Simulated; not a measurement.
# Run report: SnO₂, single-point calculation

SnO₂ (Fm-3m, 3 atoms in the cell), computed with DFT, PBEsol, plane waves, PAW, no spin polarisation.

The structure was built on a prototype by a generator. The geometry comes from this level: r2SCAN. It belongs to a series of runs on one base structure; here: accuracy = low.

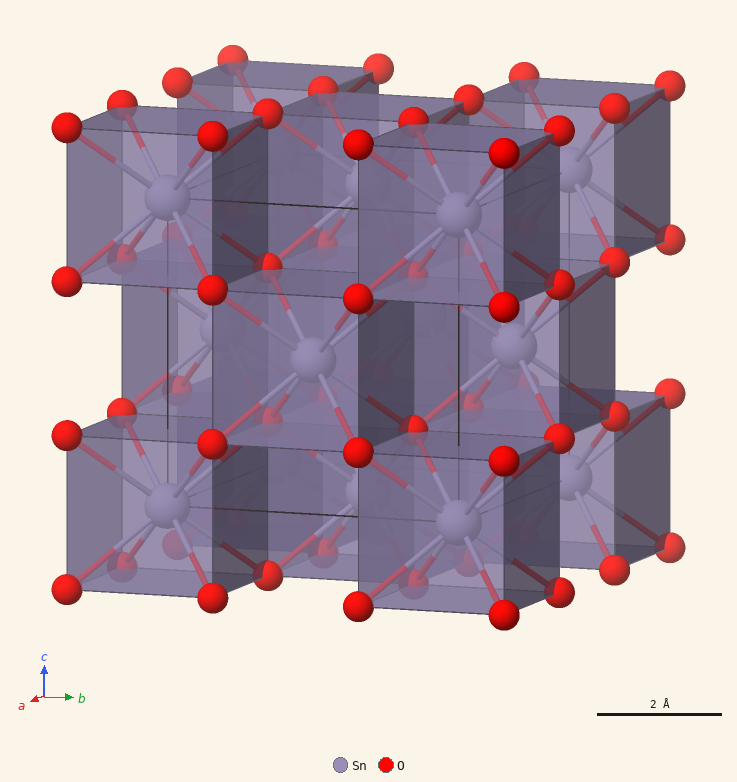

*The input geometry (polyhedral view of the cell 4 times as large as that of the calculation, set on its symmetry axes, seen slightly off an axis; polyhedra are completed across the faces of the cell).*

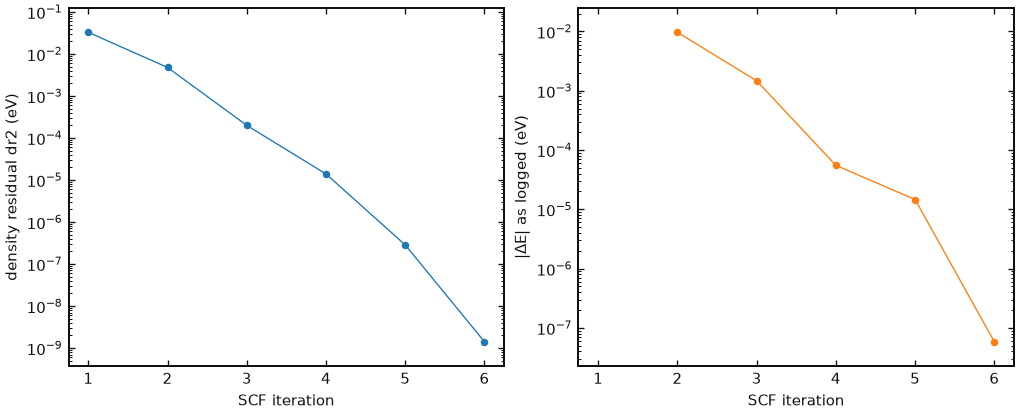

*Convergence of the self-consistent field: density residual dr2 and size of the energy change against the SCF iteration.*

The residual falls at every step.

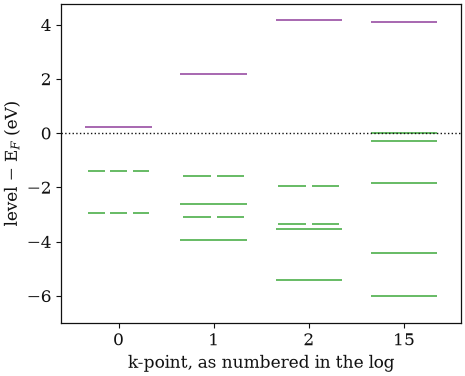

*Kohn–Sham levels near the Fermi level (dotted) at the few k-points that the log prints; levels within 0.02 eV of each other stand side by side.*

Among these points the highest filled and lowest empty levels are 0.22 eV apart, which is the gap on the mesh.

The input and output of the run follow.

### Input file
```yaml
crystal:
  lattice:
    - [0.0, 2.5334669704, 2.5334669704]
    - [2.5334669704, 0.0, 2.5334669704]
    - [2.5334669704, 2.5334669704, 0.0]
  atoms:
    - { symbol: Sn, position: [0.0, 0.0, 0.0] }
    - { symbol: O, position: [0.25, 0.25, 0.25] }
    - { symbol: O, position: [0.75, 0.75, 0.75] }
kpoints:
  mp_grid: { grid: [6, 6, 6] }
hamiltonian:
  xc: pbesol
scf:
  occupations: { method: fixed }
  n_extra_bands: 4
output:
  forces: true
  stress: true
  eigenvalues: true
accuracy: low
```

Run as:
```bash
dft run input.yaml --threads 4 --pin off --max-ram 3686MiB --backend cpu --events-out ev --progress --plain --runs-dir out
```

### Output
```
scf.n_extra_bands = 4 over 13 filled bands (N_el = 26.0): the run solves 17 bands
Engine: dft, aarch64-unknown-linux-gnu
Pseudopotentials: kind: paw
Pseudopotential: Sn, paw, valence charge 14, recommended cutoff 420 eV (normal), Sn.paw
Pseudopotential: O, paw, valence charge 6, recommended cutoff 420 eV (normal), O.paw
Functional definition: PBEsol
  exchange = pbesol_x
  correlation = pbesol_c
Crystal: 3 atoms, lattice volume = 32.522 Å³
Basis set: ecut = 420 eV, 609 PW (Γ), exchange–correlation on 48×48×48 points (8 copies of the dense FFT grid, shifted against one another)
Bands: 17, of which v1, the nominal top of the filled ones, is band 13 counted from 1 (12 counted from 0)
Symmetry: 48 space group operations
Space group: Fm-3m (ITA 225), of the structure as read, at distance tolerance 3.2e-5 Å
k-points: 16 of 216
Non-local potential: Sn, projectors of the file, l = 0: 2, l = 1: 2, l = 2: 2, l = 3: 2
Non-local potential: O, projectors of the file, l = 0: 2, l = 1: 2, l = 2: 1
PAW form: soft (Blöchl's): semilocal exchange-correlation on the pseudo side does not see the compensation charge
PAW frozen core: Sn, regenerated for the run's functional, and the local potential with it (the file was generated under x = pbe(κ = 0.804, μ = 0.2195149727645171), c = pbe(β = 0.06672455060314922))
PAW frozen core: O, regenerated for the run's functional, and the local potential with it (the file was generated under x = pbe(κ = 0.804, μ = 0.2195149727645171), c = pbe(β = 0.06672455060314922))
PAW one-centre angular grid: Sn, 590 points (default); XC on 64 Gauss nodes
PAW one-centre angular grid: O, 110 points (default); XC on 64 Gauss nodes
Initial density: superposition of atomic densities (neutral atoms: chi_scale 0, normalization atom), corrected by the library's trained network
Initial wavefunctions: pseudopotential atomic-orbital guess
Functional: x = pbesol(κ = 0.804, μ = 0.12345679012345678), c = pbesol(β = 0.046)
SCF iter   1: F=—  HF=-7070.865948 eV  |F-HF|=—  |Δ(HF+E_count)|=         —  Δρ=1.19e-2  dr2=3.27e-2  ethr=1.77e-3  ⟨swp⟩=4.2  Hψ=1178  notcnv=0  defer=25
preconditioner: auto → none  [insulator: Δε(μ)=0.134 eV  Ē_g=19.831 eV  n_scr=14 (ndim 8)  ℏωp=33.2 eV  f_vac=0.031  ε∞_Penn≈3.8]
SCF iter   2: F=—  HF=-7070.856288 eV  |F-HF|=—  |Δ(HF+E_count)|=   9.66e-3  Δρ=4.39e-3  dr2=4.76e-3  ethr=1.26e-4  ⟨swp⟩=2.1  Hψ=553  notcnv=0  defer=30
SCF iter   3: F=—  HF=-7070.854820 eV  |F-HF|=—  |Δ(HF+E_count)|=   1.47e-3  Δρ=9.65e-4  dr2=1.99e-4  ethr=1.83e-5  ⟨swp⟩=2.6  Hψ=452  notcnv=0  defer=30
SCF iter   4: F=—  HF=-7070.854875 eV  |F-HF|=—  |Δ(HF+E_count)|=   5.51e-5  Δρ=3.12e-4  dr2=1.39e-5  ethr=7.66e-7  ⟨swp⟩=2.0  Hψ=497  notcnv=0  defer=30
SCF iter   5: F=—  HF=-7070.854890 eV  |F-HF|=—  |Δ(HF+E_count)|=   1.46e-5  Δρ=3.29e-5  dr2=2.84e-7  ethr=5.34e-8  ⟨swp⟩=2.1  Hψ=399  notcnv=0  defer=1
SCF iter   6: F=-7070.854890 eV  HF=-7070.854890 eV  |F-HF|=1.35e-9  |Δ(HF+E_count)|=   5.83e-8  Δρ=2.31e-6  dr2=1.41e-9  ethr=3.85e-10  ⟨swp⟩=6.7  Hψ=1305  notcnv=0
SCF 1 converged in 6 iterations: F = -7070.854890 eV  dr2 = 1.41e-9
  greatest PAW one-centre occupation: 0.995 electrons in one spin orbital (limit 2), on the Sn atom at site 0 (counted from 0), in its partial waves of l = 2
SCF converged after 6 iterations
Free energy (F): -7070.854890 eV
Harris-Foulkes:  -7070.854890 eV  (|F-HF|=1.35e-9)
Internal energy: -7070.854890 eV  (E = F + TS)
E sigma→0 (E₀):  -7070.854890 eV
Fermi energy:    11.614204 eV
--- Per-component energies (eV) ---
  E_band       = -10.405425
  E_kinetic    = 541.761991
  E_local      = -1180.605805  (includes V_loc(G=0)·N_el)
  E_nonlocal   = 69.423273
  E_hartree    = 642.414216
  E_xc         = -522.726210
  E_vxc        = -282.111934  (∫ρ·V_xc dr)
  E_paw        = -4381.147294  (= ΣΔE_a)
  E_vpaw       = -443.704841  (= ΣTr[D̂ρ^β])
  E_aug_tail   = 0.004909  (compensation charges beyond the density's cutoff)
  E_ewald      = -2240.335386
  E_core_change = 0.355416  (= ΣΔE_core)
  E_smearing   = -0.000000  (= −TS)
  E_closure    = -0.000000  (closes the sum)
  Σ components = -7070.854890   (vs F -7070.854890, Δ=0.00e0)
--- Forces (eV/Å), atoms counted from 1 ---
  atom   1  Sn    -0.00000000     0.00000000     0.00000000
  atom   2  O      0.00000000    -0.00000000     0.00000000
  atom   3  O      0.00000000     0.00000000     0.00000000
  max |Σ_I F_I| component: 4.63e-18 eV/Å
--- Stress (GPa, compression-positive) ---
        2.096601       0.000000      -0.000000
       -0.000000       2.096601      -0.000000
       -0.000000      -0.000000       2.096601
  P = ⅓ Tr σ = 2.0966 GPa (20.966 kbar)
--- Band table (eV; the first three rows and the last of 16) ---
  k-point 0: bands = ["-8.8449", "-8.8449", "-8.8449", "-8.6782", "-8.6782", "-8.0735", "-4.0372", "8.6759", "8.6759", "8.6759", "10.2153", "10.2153", "10.2153", "11.8358", "18.6068", "18.6068", "18.6068"]
  k-point 1: bands = ["-8.9690", "-8.8236", "-8.8236", "-8.6781", "-8.6781", "-7.7632", "-4.0327", "7.6786", "8.5295", "8.5295", "9.0057", "10.0261", "10.0261", "13.7937", "18.4419", "19.2947", "19.2947"]
  k-point 2: bands = ["-9.2344", "-8.7974", "-8.7974", "-8.6604", "-8.6604", "-6.8372", "-4.3751", "6.1801", "8.0677", "8.2724", "8.2724", "9.6568", "9.6568", "15.7747", "18.9561", "20.9102", "20.9103"]
  k-point 15: bands = ["-9.3108", "-8.9413", "-8.7373", "-8.6661", "-8.6509", "-5.6351", "-4.4760", "3.2870", "5.5949", "7.1870", "9.7769", "11.3315", "11.6142", "15.7146", "20.1556", "20.8269", "22.4585"]
```

### Key numbers

- outcome: converged
- space group (tolerance 0.01 Å): Fm-3m (225)
- electrons treated: 26
- free energy: −7070.8549 eV
- Fermi energy: 11.614 eV
- gap on the k-point mesh: 0.22 eV
- pressure: 2.10 GPa
- largest force (length of the vector): under 0.001 eV/Å
- hardware: 4 threads of Arm Neoverse N1, 98 GiB of memory available, shared host
- wall time: 0.67 s (CPU time 1.4 s)
- peak memory: 0.28 GiB

### Remarks

Settings chosen away from the usual ones: accuracy = low. The input asks for low accuracy.
